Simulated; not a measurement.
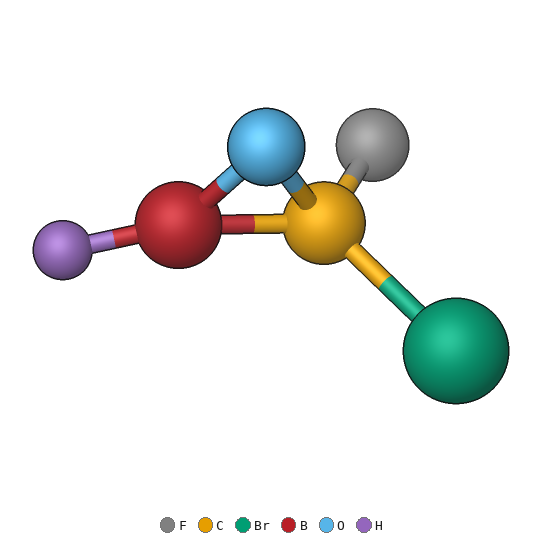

The picture shows the input geometry.

Input file:

```yaml
crystal:
  periodic: [false, false, false]
  atoms:
    - {symbol: F, position_ang: [1.649648, -0.284792, 0.482448]}
    - {symbol: C, position_ang: [0.353154, -0.373067, 0.169070]}
    - {symbol: Br, position_ang: [-0.274949, -2.150803, 0.464286]}
    - {symbol: B, position_ang: [-0.405137, 0.708652, -0.549555]}
    - {symbol: O, position_ang: [-0.433220, 0.648981, 0.794967]}
    - {symbol: H, position_ang: [-0.847396, 1.387130, -1.407416]}
basis:
  gaussian: {orbitals: "6-31G*"}
hamiltonian: {xc: {name: r2SCAN}}
md: {timestep: 0.5 fs, n_steps: 50, ensemble: nvt_langevin, temperature: 700, initial_velocities: maxwell_boltzmann, friction: 0.01, seed: 889}
```

It was started with:

```sh
dft run in.yaml --threads 2 --pin off --events-out ev --progress --plain --max-ram 4352MiB
```

Output (its end):

```
mean field -76526.81486036 eV, -2812.3085743800 hartree, gradient 1.4e-5 eV, S^2 0.000000; 0 other end points of the search recorded, 0 dependent functions left out
the calculation of the forces begins
reference -76526.81486703 eV, -2812.3085746252 hartree; 32, 32 occupied and 65, 65 virtual orbitals, 961 factors
961 factors; their error is unknown
mean field -76526.81486036 eV, -2812.3085743800 hartree, gradient 1.4e-5 eV, S^2 0.000000; 1 other end points of the search recorded, 0 dependent functions left out
the calculation of the forces begins
reference -76526.81486703 eV, -2812.3085746252 hartree; 32, 32 occupied and 65, 65 virtual orbitals, 961 factors
md step    50: t =    25.00 fs  T =   267.2 K  F+E_penalty+E_count = -76526.81486036 eV  E_kin = 0.207234 eV  (50 SCF iters)
Total energy: -76526.81486703 eV, -2812.3085746252 hartree
Atom 0 at     1.625376    -0.148647     0.357825 Å, force    -0.839745    -0.489743     0.131250 eV/Å
Atom 1 at     0.295339    -0.322143     0.091087 Å, force     0.324210     0.149109    -0.107864 eV/Å
Atom 2 at    -0.274271    -2.204703     0.517663 Å, force     0.358822     1.333575    -0.275253 eV/Å
Atom 3 at    -0.438376     0.805180    -0.630290 Å, force    -0.385027    -0.226062    -0.310514 eV/Å
Atom 4 at    -0.512736     0.734895     0.707428 Å, force     0.364633    -0.521594     0.726210 eV/Å
Atom 5 at    -0.895516     1.587851    -1.400183 Å, force     0.177107    -0.245285    -0.163829 eV/Å
Dipole moment:    -0.120243     0.210753    -0.290168 e Å
```

The calculation finished and met its thresholds.

Cost: the run behind this (6 atoms in its input) took 2.7 min on 2 threads of Arm Neoverse V1. The host was shared with other jobs. The program was a development build.
